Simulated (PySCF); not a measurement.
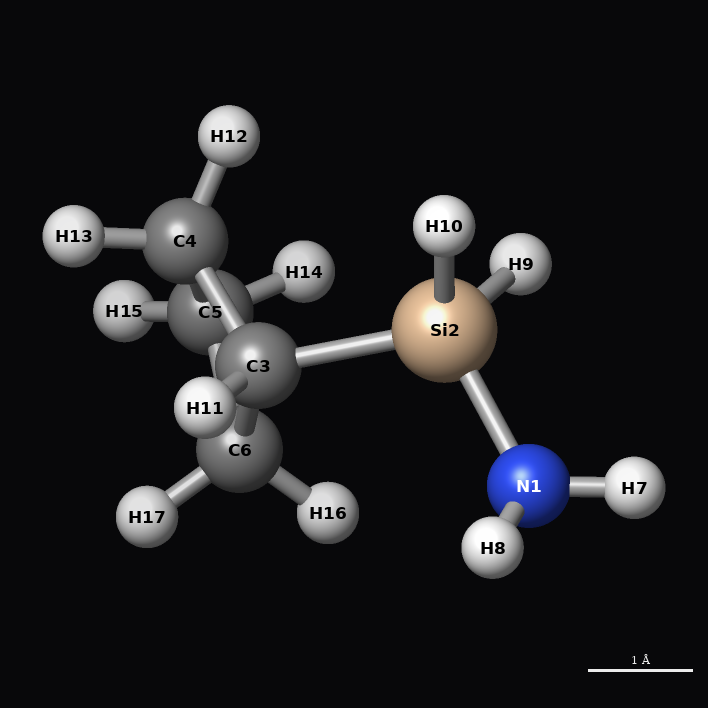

The geometry was computed by an optimisation with PBE0-D3(BJ)/def2-SVP. No frequency run is at hand to confirm it as a minimum.

> What is the geometry at Si2?

Si2 has 4 neighbours (N1 at 1.74, C3 at 1.88, H9 at 1.50, H10 at 1.51 Å); the arrangement is tetrahedral.

> What is the dihedral angle N1–Si2–C3–C4?

164° in size, that is anti.

Cost: the PBE0-D3(BJ)/def2-SVP geometry optimisation behind this (17 atoms in its input) took 96 s (wall time) on one thread of Arm Neoverse V1, with a peak memory of 0.66 GiB. The host was shared with other jobs, which can slow a run.
